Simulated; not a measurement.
## AlB2/SiC/AlB2 under bias

What current flows through AlB2/SiC/AlB2, and is the curve linear and symmetric? Both electrodes are AlB2 AlB2(0001); the barrier is SiC zinc blende(111) (whole bilayers). In the first transport cell, after relaxation, the nearest pair of electrode and barrier is B–Si at 2.82 Å, along the normal, too long for a bond, at the lower face and B–Si at 2.72 Å, at a slant, too long for a bond, at the upper one. A gap without bonds adds to the barrier. All share a net of side 3.01 Å, which strains the lower electrode by +0.0 % and the barrier by -2.8 %, against typed lattice constants near PBE's.

Program: an electronic-structure code. Level of theory: PBE DFT, plane waves, PAW files, in the first sound run; inputs show where later runs differ. Results are calculated unless marked as measured.

## Step 1: The structure

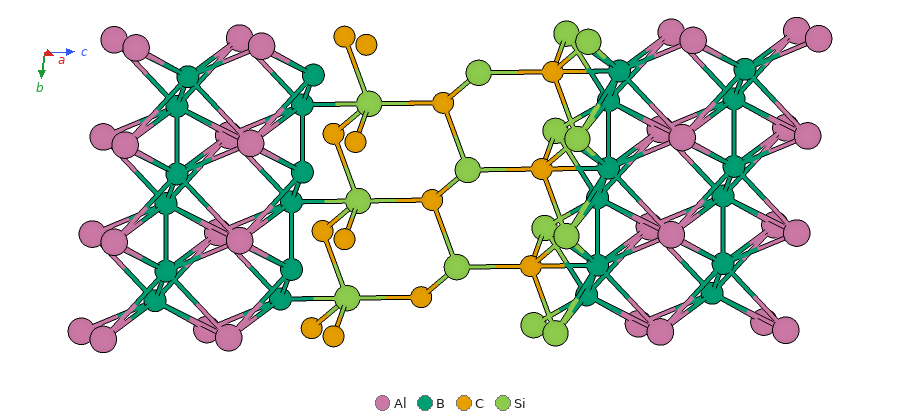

The cell as given, from the side, with the c axis across the page (aluminium pink, boron teal, carbon orange, silicon green). 1×3×1 cells are drawn. Bonds to atoms that aren't drawn are left out. Some periodic images of atoms are drawn too.

The cell holds 18 atoms: 4 Al, 8 B, 3 C and 3 Si. Cell: a = 3.010 Å, b = 3.010 Å, c = 33.842 Å, α = 90.0°, β = 90.0°, γ = 120.0°. Vacuum lies along c.

## Step 2: Relaxation

The starting distances are typed guesses, too rough for a quantity that is exponential in distance. A short slab in vacuum serves: only the barrier and the layers next to it are taken over, and later cells can add or drop layers in the barrier's middle. The dipole correction removes the field that unlike faces would set up across the vacuum.

The input, input.yaml:

```yaml
crystal:
  lattice:
    - [3.01, 0.0, 0.0]
    - [-1.505, 2.6067364654, 0.0]
    - [0.0, 0.0, 33.8418315688]
  atoms:
    - { symbol: Al, position: [0.0, 0.0, 0.2363938247] }
    - { symbol: B, position: [0.33333333, 0.66666667, 0.2848545588] }
    - { symbol: B, position: [0.66666667, 0.33333333, 0.2848545588] }
    - { symbol: Al, position: [0.0, 0.0, 0.3333152929] }
    - { symbol: B, position: [0.33333333, 0.66666667, 0.3817760269] }
    - { symbol: B, position: [0.66666667, 0.33333333, 0.3817760269] }
    - { symbol: C, position: [0.0, 0.0, 0.4142801778] }
    - { symbol: Si, position: [0.33333333, 0.66666667, 0.4333290272] }
    - { symbol: C, position: [0.33333333, 0.66666667, 0.4904755753] }
    - { symbol: Si, position: [0.66666667, 0.33333333, 0.5095244247] }
    - { symbol: C, position: [0.66666667, 0.33333333, 0.5666709728] }
    - { symbol: Si, position: [0.0, 0.0, 0.5857198222] }
    - { symbol: B, position: [0.33333333, 0.66666667, 0.6182239731] }
    - { symbol: B, position: [0.66666667, 0.33333333, 0.6182239731] }
    - { symbol: Al, position: [0.0, 0.0, 0.6666847071] }
    - { symbol: B, position: [0.33333333, 0.66666667, 0.7151454412] }
    - { symbol: B, position: [0.66666667, 0.33333333, 0.7151454412] }
    - { symbol: Al, position: [0.0, 0.0, 0.7636061753] }
kpoints:
  mp_grid: { grid: [12, 12, 1] }
scf:
  occupations: { method: fermi_dirac, width: 0.1 }
  max_iter: 150
hamiltonian:
  xc: pbe
efield:
  axis: 3
  dipole_correction: true
relax:
  f_tol: 0.04
  max_steps: 60
output:
  forces: true
```

Launch:

```bash
> dft run input.yaml --threads 4 --pin off --max-ram 16384MiB --backend cpu --events-out ev --progress --plain --runs-dir out
```

Numbers of over 12 decimals in the logs are rounded to 6 here.

Log:

```text
Engine: dft, aarch64-unknown-linux-gnu
Pseudopotentials: kind: paw
Pseudopotential: Al, paw, valence charge 3, recommended cutoff 420 eV (normal), Al.paw
Pseudopotential: B, paw, valence charge 3, recommended cutoff 420 eV (normal), B.paw
Pseudopotential: C, paw, valence charge 4, recommended cutoff 420 eV (normal), C.paw
Pseudopotential: Si, paw, valence charge 4, recommended cutoff 420 eV (normal), Si.paw
Functional definition: PBE
  parameter kappa = 0.804
  parameter beta = 0.066725
  exchange = pbe_x(kappa = kappa, mu = beta*pi^2/3)
  correlation = pbe_c(beta = beta)
Crystal: 18 atoms, lattice volume = 265.532 Å³
Basis set: ecut = 420 eV, 5009 PW (Γ), exchange–correlation on 48×48×480 points (8 copies of the dense FFT grid, shifted against one another)
Bands: 48, of which v1, the nominal top of the filled ones, is band 30 counted from 1 (29 counted from 0)
Symmetry: 6 space group operations
Space group: P3m1 (ITA 156), of the structure as read, at distance tolerance 6.4e-5 Å
k-points: 19 of 144 (time reversal used)
Non-local potential: Al, projectors of the file, l = 0: 2, l = 1: 2, l = 2: 1
Non-local potential: B, projectors of the file, l = 0: 2, l = 1: 2, l = 2: 1
Non-local potential: C, projectors of the file, l = 0: 2, l = 1: 2, l = 2: 1
Non-local potential: Si, projectors of the file, l = 0: 2, l = 1: 2, l = 2: 2
PAW form: soft (Blöchl's): semilocal exchange-correlation on the pseudo side does not see the compensation charge
PAW one-centre angular grid: Al, 110 points (default); XC on 64 Gauss nodes
PAW one-centre angular grid: B, 110 points (default); XC on 64 Gauss nodes
PAW one-centre angular grid: C, 110 points (default); XC on 64 Gauss nodes
PAW one-centre angular grid: Si, 110 points (default); XC on 64 Gauss nodes
Initial density: superposition of atomic densities (neutral atoms: chi_scale 0, normalization atom), corrected by the library's trained network
Initial wavefunctions: pseudopotential atomic-orbital guess
Functional: x = pbe(κ = 0.804, μ = 0.219515), c = pbe(β = 0.066725)
SCF iter   1: F=—  HF=-6045.381160 eV  |F-HF|=—  |Δ(HF+E_count)|=         —  Δρ=1.02e-2  dr2=1.37e1  ethr=1.77e-3  p=0.036 e·Å  D=2.47e-2 V/Å  ΔV_dip=-0.84 eV  dr2_dipole=1.22e1  V_vac-E_F(+/−)=3.73/4.56 eV  ⟨swp⟩=11.4  Hψ=6611  notcnv=0  defer=59
efield: sawtooth ramp at fractional position 0.9500 (placed from the atoms, in the widest stretch of the axis that holds none; the zero of the levels goes with the place), width 0.1000; the density the first Hamiltonian is built on has a dipole p = 0.036 e·Å; the dipole correction subtracts the counter field D = 2.47e-2 V/Å, which shifts the + side's vacuum level by -0.84 eV against the − side's; the planar-averaged density in the ramp window peaks in size at 3.4e-5 e/Å³
preconditioner: auto → LDOS  [metal: Δε(μ)=0.121 eV  Ē_g=10.798 eV  σ=0.100 eV  W_gap=0.29  n_scr=22 (ndim 8)  ℏωp=17.7 eV  f_vac=0.352  D(μ)=2.32/eV (n_scr^D=12)  β→1.0]
SCF iter   2: F=—  HF=-6045.136667 eV  |F-HF|=—  |Δ(HF+E_count)|=   2.44e-1  Δρ=5.83e-3  dr2=4.05e0  ethr=1.77e-3  p=-0.031 e·Å  D=-2.10e-2 V/Å  ΔV_dip=0.71 eV  dr2_dipole=4.48e0  V_vac-E_F(+/−)=5.05/4.34 eV  ⟨swp⟩=3.5  Hψ=1715  notcnv=0  defer=122
SCF iter   3: F=—  HF=-6045.025219 eV  |F-HF|=—  |Δ(HF+E_count)|=   1.11e-1  Δρ=8.95e-4  dr2=8.67e-2  ethr=1.77e-3  p=-0.009 e·Å  D=-6.12e-3 V/Å  ΔV_dip=0.21 eV  dr2_dipole=5.55e-2  V_vac-E_F(+/−)=4.63/4.42 eV  ⟨swp⟩=2.5  Hψ=1169  notcnv=0  defer=117
SCF iter   4: F=—  HF=-6045.025068 eV  |F-HF|=—  |Δ(HF+E_count)|=   1.51e-4  Δρ=2.58e-4  dr2=9.44e-4  ethr=1.44e-4  p=-0.009 e·Å  D=-5.95e-3 V/Å  ΔV_dip=0.20 eV  dr2_dipole=2.51e-5  V_vac-E_F(+/−)=4.61/4.41 eV  ⟨swp⟩=2.2  Hψ=1365  notcnv=0  defer=109
SCF iter   5: F=—  HF=-6045.024939 eV  |F-HF|=—  |Δ(HF+E_count)|=   1.29e-4  Δρ=8.79e-5  dr2=6.79e-5  ethr=1.57e-6  p=-0.008 e·Å  D=-5.67e-3 V/Å  ΔV_dip=0.19 eV  dr2_dipole=2.54e-5  V_vac-E_F(+/−)=4.61/4.42 eV  ⟨swp⟩=2.7  Hψ=1465  notcnv=0  defer=110
SCF iter   6: F=-6045.024889 eV  HF=-6045.024938 eV  |F-HF|=4.84e-5  |Δ(HF+E_count)|=   1.05e-6  Δρ=2.58e-5  dr2=2.47e-5  ethr=6.67e-8  p=-0.008 e·Å  D=-5.58e-3 V/Å  ΔV_dip=0.19 eV  dr2_dipole=2.57e-5  V_vac-E_F(+/−)=4.61/4.42 eV  ⟨swp⟩=5.6  Hψ=3330  notcnv=0
SCF 1 converged in 6 iterations: F = -6045.024889 eV  dr2 = 2.47e-5
  greatest PAW one-centre occupation: 0.676 electrons in one spin orbital (limit 2), on the C atom at site 6 (counted from 0), in its partial waves of l = 0
relax step   1: F+E_penalty+E_count = -6045.02488943 eV  Δ(F+E_penalty+E_count) = +0.000e0 eV  max|allowed force component| = 9.093e0 eV/Å  Δτ_max = 0.0000 Å  (6 SCF iters, dr2 threshold 4.00e-5 eV, accepted)
Initial density: handed on by an earlier stage of this run
Initial wavefunctions: those handed on with the density
SCF iter   1: F=—  HF=-6048.978562 eV  |F-HF|=—  |Δ(HF+E_count)|=         —  Δρ=1.81e-2  dr2=5.36e0  ethr=3.10e-3  p=-0.008 e·Å  D=-5.58e-3 V/Å  ΔV_dip=0.19 eV  dr2_dipole=7.69e-2  V_vac-E_F(+/−)=4.56/4.37 eV  ⟨swp⟩=6.1  Hψ=3495  notcnv=0  defer=88
efield: sawtooth ramp at fractional position 0.9509 (placed anew in the vacuum of the place that an earlier solve handed on: the zero of the levels moves with the ramp), width 0.1000; the density the first Hamiltonian is built on has a dipole p = -0.008 e·Å; the dipole correction subtracts the counter field D = -5.58e-3 V/Å, which shifts the + side's vacuum level by +0.19 eV against the − side's; the planar-averaged density in the ramp window peaks in size at 7.2e-6 e/Å³
preconditioner: auto → LDOS  [metal: Δε(μ)=0.040 eV  Ē_g=10.778 eV  σ=0.100 eV  W_gap=0.10  n_scr=22 (ndim 8)  ℏωp=17.7 eV  f_vac=0.343  D(μ)=3.25/eV (n_scr^D=16)  β→1.0]
SCF iter   2: F=—  HF=-6048.804683 eV  |F-HF|=—  |Δ(HF+E_count)|=   1.74e-1  Δρ=1.33e-2  dr2=1.61e0  ethr=3.10e-3  p=-0.005 e·Å  D=-3.14e-3 V/Å  ΔV_dip=0.11 eV  dr2_dipole=1.75e-2  V_vac-E_F(+/−)=4.54/4.43 eV  ⟨swp⟩=3.6  Hψ=2189  notcnv=0  defer=109
SCF iter   3: F=—  HF=-6048.454390 eV  |F-HF|=—  |Δ(HF+E_count)|=   3.50e-1  Δρ=2.09e-3  dr2=1.00e-1  ethr=2.69e-3  p=-0.006 e·Å  D=-4.14e-3 V/Å  ΔV_dip=0.14 eV  dr2_dipole=2.38e-3  V_vac-E_F(+/−)=4.57/4.43 eV  ⟨swp⟩=2.6  Hψ=1568  notcnv=0  defer=115
SCF iter   4: F=—  HF=-6048.446197 eV  |F-HF|=—  |Δ(HF+E_count)|=   8.19e-3  Δρ=4.85e-4  dr2=4.93e-3  ethr=1.67e-4  p=-0.005 e·Å  D=-3.51e-3 V/Å  ΔV_dip=0.12 eV  dr2_dipole=8.27e-4  V_vac-E_F(+/−)=4.57/4.45 eV  ⟨swp⟩=2.3  Hψ=1482  notcnv=0  defer=114
[...]
relax step   5: F+E_penalty+E_count = -6053.02371254 eV  Δ(F+E_penalty+E_count) = -6.800e-1 eV  max|allowed force component| = 1.836e0 eV/Å  Δτ_max = 0.2000 Å  (5 SCF iters, dr2 threshold 1.00e-4 eV, accepted)
relax step   6: F+E_penalty+E_count = -6053.50768276 eV  Δ(F+E_penalty+E_count) = -4.840e-1 eV  max|allowed force component| = 1.274e0 eV/Å  Δτ_max = 0.2000 Å  (5 SCF iters, dr2 threshold 1.00e-4 eV, accepted)
relax step   7: F+E_penalty+E_count = -6053.81860073 eV  Δ(F+E_penalty+E_count) = -3.109e-1 eV  max|allowed force component| = 5.320e-1 eV/Å  Δτ_max = 0.2000 Å  (5 SCF iters, dr2 threshold 1.00e-4 eV, accepted)
relax step   8: F+E_penalty+E_count = -6053.95650154 eV  Δ(F+E_penalty+E_count) = -1.379e-1 eV  max|allowed force component| = 1.517e-1 eV/Å  Δτ_max = 0.2000 Å  (6 SCF iters, dr2 threshold 4.94e-5 eV, accepted)
relax step   9: F+E_penalty+E_count = -6053.92326461 eV  Δ(F+E_penalty+E_count) = +3.324e-2 eV  max|allowed force component| = 8.755e-1 eV/Å  Δτ_max = 0.1383 Å  (7 SCF iters, dr2 threshold 1.87e-6 eV, rejected (line search))
relax step  10: F+E_penalty+E_count = -6053.96923353 eV  Δ(F+E_penalty+E_count) = -1.273e-2 eV  max|allowed force component| = 4.150e-2 eV/Å  Δτ_max = 0.0691 Å  (7 SCF iters, accepted)
SCF iter   1: F=—  HF=-6053.980153 eV  |F-HF|=—  |Δ(HF+E_count)|=         —  Δρ=2.58e-3  dr2=5.48e-2  ethr=1.16e-3  p=-0.009 e·Å  D=-6.09e-3 V/Å  ΔV_dip=0.21 eV  dr2_dipole=7.42e-5  V_vac-E_F(+/−)=4.54/4.33 eV  ⟨swp⟩=3.0  Hψ=2000  notcnv=0  defer=134
efield: sawtooth ramp at fractional position 0.9509 (handed on by an earlier solve), width 0.1000; the density the first Hamiltonian is built on has a dipole p = -0.009 e·Å; the dipole correction subtracts the counter field D = -6.09e-3 V/Å, which shifts the + side's vacuum level by +0.21 eV against the − side's; the planar-averaged density in the ramp window peaks in size at 3.2e-5 e/Å³
preconditioner: auto → LDOS  [metal: Δε(μ)=0.034 eV  Ē_g=10.245 eV  σ=0.100 eV  W_gap=0.09  n_scr=22 (ndim 8)  ℏωp=17.7 eV  f_vac=0.293  D(μ)=3.36/eV (n_scr^D=16)  β→1.0]
SCF iter   2: F=—  HF=-6053.975477 eV  |F-HF|=—  |Δ(HF+E_count)|=   4.68e-3  Δρ=1.58e-3  dr2=1.96e-2  ethr=9.14e-5  p=-0.009 e·Å  D=-5.83e-3 V/Å  ΔV_dip=0.20 eV  dr2_dipole=1.60e-3  V_vac-E_F(+/−)=4.53/4.33 eV  ⟨swp⟩=2.2  Hψ=1635  notcnv=0  defer=132
SCF iter   3: F=—  HF=-6053.971247 eV  |F-HF|=—  |Δ(HF+E_count)|=   4.23e-3  Δρ=2.01e-4  dr2=4.40e-4  ethr=3.27e-5  p=-0.009 e·Å  D=-5.88e-3 V/Å  ΔV_dip=0.20 eV  dr2_dipole=2.78e-6  V_vac-E_F(+/−)=4.54/4.34 eV  ⟨swp⟩=2.3  Hψ=1276  notcnv=0  defer=132
SCF iter   4: F=—  HF=-6053.971155 eV  |F-HF|=—  |Δ(HF+E_count)|=   9.25e-5  Δρ=4.97e-5  dr2=3.64e-5  ethr=7.33e-7  p=-0.009 e·Å  D=-6.04e-3 V/Å  ΔV_dip=0.20 eV  dr2_dipole=7.64e-7  V_vac-E_F(+/−)=4.54/4.33 eV  ⟨swp⟩=3.2  Hψ=1597  notcnv=0  defer=132
SCF iter   5: F=—  HF=-6053.971057 eV  |F-HF|=—  |Δ(HF+E_count)|=   9.73e-5  Δρ=1.06e-5  dr2=1.07e-6  ethr=6.06e-8  p=-0.009 e·Å  D=-6.00e-3 V/Å  ΔV_dip=0.20 eV  dr2_dipole=2.53e-7  V_vac-E_F(+/−)=4.54/4.33 eV  ⟨swp⟩=2.3  Hψ=1157  notcnv=0  defer=132
SCF iter   6: F=-6053.971057 eV  HF=-6053.971057 eV  |F-HF|=2.20e-8  |Δ(HF+E_count)|=   2.19e-7  Δρ=3.29e-6  dr2=8.11e-8  ethr=1.67e-10  p=-0.009 e·Å  D=-6.00e-3 V/Å  ΔV_dip=0.20 eV  dr2_dipole=2.75e-8  V_vac-E_F(+/−)=4.54/4.33 eV  ⟨swp⟩=5.9  Hψ=3639  notcnv=0
WARN: efield: at this solve's end the planar-averaged density reaches 2.49e-5 e/Å³ inside the ramp window [0.9213, 0.0804] (bound 1e-5 e/Å³); the window's nearer edge stands 4.25 Å from this solve's nearest atom along the axis. Its work functions, free energy, forces, stress, dipole, levels and responses can be off, and this figure does not tell by how much. A short vacuum, a low `basis.ecutwfc` or `basis.ecutrho_ratio` and negative occupations (`scf.occupations.method`) can put density there. See the manual's quickstart, § The vacuum guard
SCF 11 converged in 6 iterations: F = -6053.971057 eV  dr2 = 8.11e-8
relax step  11: F+E_penalty+E_count = -6053.97105741 eV  Δ(F+E_penalty+E_count) = -1.824e-3 eV  max|allowed force component| = 2.374e-2 eV/Å  Δτ_max = 0.0331 Å  (6 SCF iters, accepted)
SCF converged after 6 iterations
Free energy (F): -6053.971057 eV
Harris-Foulkes:  -6053.971057 eV  (|F-HF|=2.20e-8)
Internal energy: -6053.857170 eV  (E = F + TS)
E sigma→0 (E₀):  -6053.914114 eV
Entropy (-TS):   -0.113887 eV (-6.327 meV/atom)
Fermi energy:    5.035930 eV
Dipole field:    D = -0.006190 V/Å  (p = -0.009083 e·Å, saw-weighted, corrected)
Work function:   Φ+ = 4.5411 eV   Φ− = 4.3316 eV
Levels:          The Fermi level and band energies are counted from a zero that moves with the ramp; work functions are not
Vacuum region:   at the solve's end the planar-averaged density reaches 2.49e-5 e/Å³ inside the ramp window [0.9213, 0.0804] (bound 1e-5 e/Å³)
--- Per-component energies (eV) ---
  E_band       = -63.263414
  E_kinetic    = 896.876378
  E_local      = -37327.315242  (includes V_loc(G=0)·N_el)
  E_nonlocal   = 288.559245
  E_hartree    = 18446.918036
  E_xc         = -735.015639
  E_vxc        = -752.457397  (∫ρ·V_xc dr)
  E_paw        = -4333.596944  (= ΣΔE_a)
  E_vpaw       = -62.786872  (= ΣTr[D̂ρ^β])
  E_aug_tail   = 0.000013  (compensation charges beyond the density's cutoff)
  E_efield     = 0.000028  (sawtooth field / dipole correction)
  E_vefield    = -0.010396  (∫n·V_field dr)
  E_ewald      = 16709.716954
  E_smearing   = -0.113887  (= −TS)
  E_closure    = -0.000000  (closes the sum)
  Σ components = -6053.971057   (vs F -6053.971057, Δ=0.00e0)
--- Forces (eV/Å), atoms counted from 1 ---
  atom   1  Al     0.00000000    -0.00000000    -0.00589850
  atom   2  B      0.00000000     0.00000000     0.00072746
  atom   3  B     -0.00000000    -0.00000000    -0.00359069
  atom   4  Al     0.00000000    -0.00000000     0.02374367
  atom   5  B      0.00000000     0.00000000    -0.01555282
  atom   6  B      0.00000000    -0.00000000    -0.01867657
  atom   7  C      0.00000000     0.00000000    -0.00007749
  atom   8  Si     0.00000000    -0.00000000     0.00080451
  atom   9  C     -0.00000000     0.00000000     0.00563725
  atom  10  Si     0.00000000    -0.00000000    -0.00174913
  atom  11  C     -0.00000000     0.00000000     0.00247347
  atom  12  Si     0.00000000    -0.00000000    -0.00083856
  atom  13  B      0.00000000     0.00000000     0.01331129
  atom  14  B      0.00000000    -0.00000000    -0.01059266
  atom  15  Al    -0.00000000     0.00000000     0.00353843
  atom  16  B      0.00000000     0.00000000    -0.00022610
  atom  17  B      0.00000000    -0.00000000     0.00226119
  atom  18  Al    -0.00000000     0.00000000     0.00468443
  max |Σ_I F_I| component: 2.08e-5 eV/Å
--- Relaxed structure (11 steps of the walk, 10 accepted, 0 SCFs on fresh bases) ---
  F+E_penalty+E_count = -6053.97105741 eV   max|allowed force component| = 2.374e-2 eV/Å
  atoms:
    - { symbol: Al, position: [0, 0, 0.205980] }
    - { symbol: B, position: [0.333333, 0.666667, 0.256891] }
    - { symbol: B, position: [0.666667, 0.333333, 0.256776] }
    - { symbol: Al, position: [0, 0, 0.306800] }
    - { symbol: B, position: [0.333333, 0.666667, 0.349851] }
    - { symbol: B, position: [0.666667, 0.333333, 0.350374] }
    - { symbol: C, position: [0, 0, 0.419226] }
    - { symbol: Si, position: [0.333333, 0.666667, 0.433162] }
    - { symbol: C, position: [0.333333, 0.666667, 0.490610] }
    - { symbol: Si, position: [0.666667, 0.333333, 0.509167] }
    - { symbol: C, position: [0.666667, 0.333333, 0.565566] }
    - { symbol: Si, position: [0, 0, 0.585619] }
    - { symbol: B, position: [0.333333, 0.666667, 0.647375] }
    - { symbol: B, position: [0.666667, 0.333333, 0.649079] }
    - { symbol: Al, position: [0, 0, 0.693614] }
    - { symbol: B, position: [0.333333, 0.666667, 0.743435] }
    - { symbol: B, position: [0.666667, 0.333333, 0.742458] }
    - { symbol: Al, position: [0, 0, 0.794018] }
```

Run time: 60 s. Hardware: 4 threads of Arm Neoverse V1, shared host; peak memory 0.74 GiB.

Relaxation path:

```
step  energy less that of the first step (eV)  largest force component (eV/Å)
   1                                   0.0000                          9.0934
   2                                  -3.4210                          5.8908
   3                                  -6.2626                          2.4698
   4                                  -7.3188                          1.9278
   5                                  -7.9988                          1.8359
   6                                  -8.4828                          1.2737
   7                                  -8.7937                          0.5320
   8                                  -8.9316                          0.1517
   9                                  -8.8984                          0.8755
  10                                  -8.9443                          0.0415
  11                                  -8.9462                          0.0237
```

Relaxation step 9 was tried and not accepted.

Forces are held to the 6 operations that the run works with; a distortion that breaks them can't arise in this run.

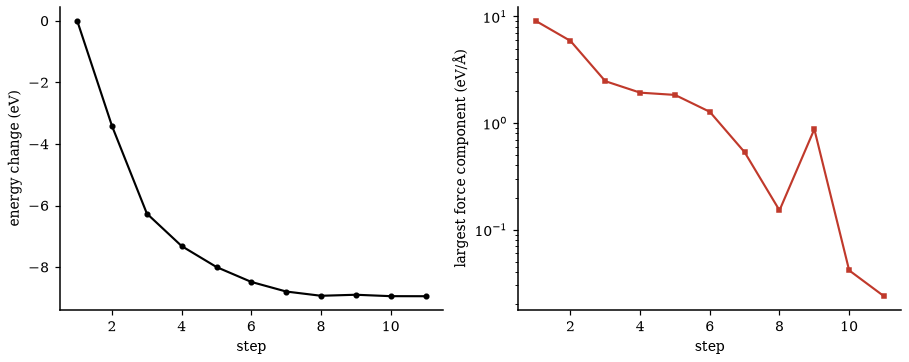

Energy and largest force along the relaxation.

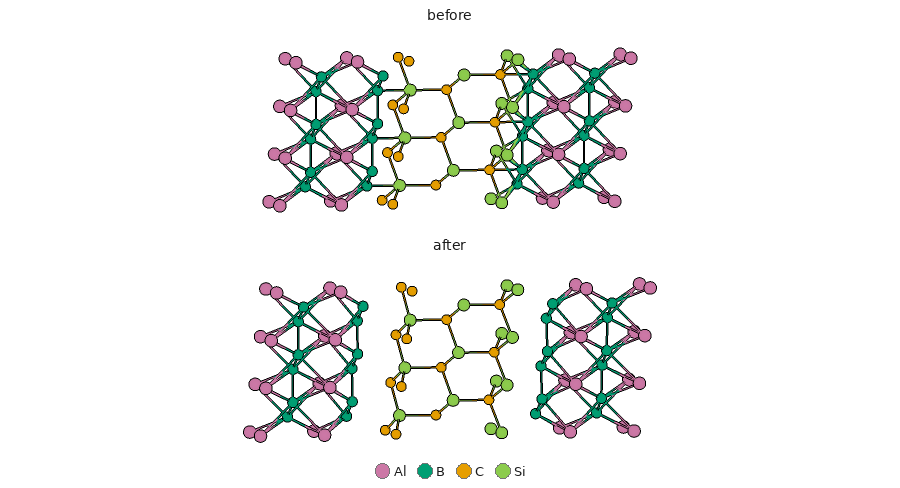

Before and after, at one scale. Bonds to atoms that aren't drawn are left out.

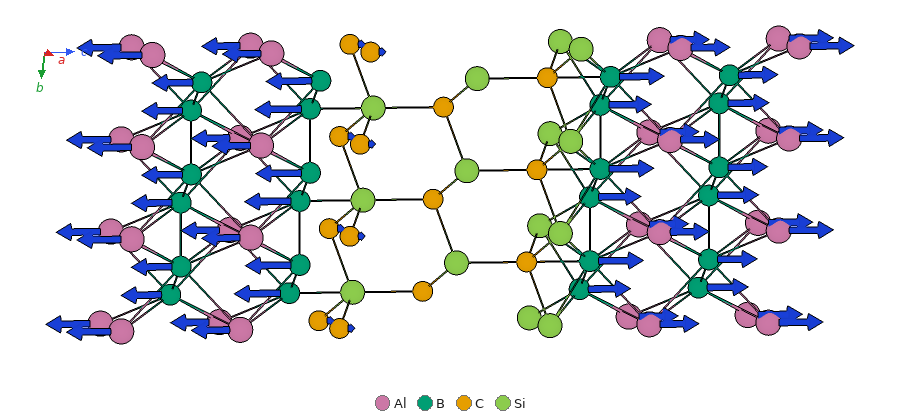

Displacements in the relaxation, exaggerated; the longest in the cell stands for 1.08 Å. Bonds to atoms that aren't drawn are left out. 1×3×1 cells are drawn. Some periodic images of atoms are drawn too.

The atoms that moved most (Å):

```
atom     dx     dy      dz  length
  B5  0.000  0.000  -1.080   1.080
  B6  0.000  0.000  -1.063   1.063
 B14  0.000  0.000   1.044   1.044
 Al1  0.000  0.000  -1.029   1.029
Al18  0.000  0.000   1.029   1.029
 B13  0.000  0.000   0.987   0.987
 B16  0.000  0.000   0.957   0.957
  B3  0.000  0.000  -0.950   0.950
```

This step gave:

```
free energy  : -6053.9711 eV
Fermi energy : 5.036 eV
```

The largest force component on a free atom ends at 0.024 eV/Å. At one or more of this run's solves the program warned of density in the dipole ramp over its bound, where dipole, forces and levels can be off.

(Continued in part 2 of 3.)

[Logs are printed without paths, hosts, clocks, repeated set-up lines and the standing remarks that a program may print on its own settings, such as how far it seeks lower states.]

[Hosts, paths, dates, database ids (printed as entryN), source tags and the programs' standing remarks are cut or masked in the printed files.]
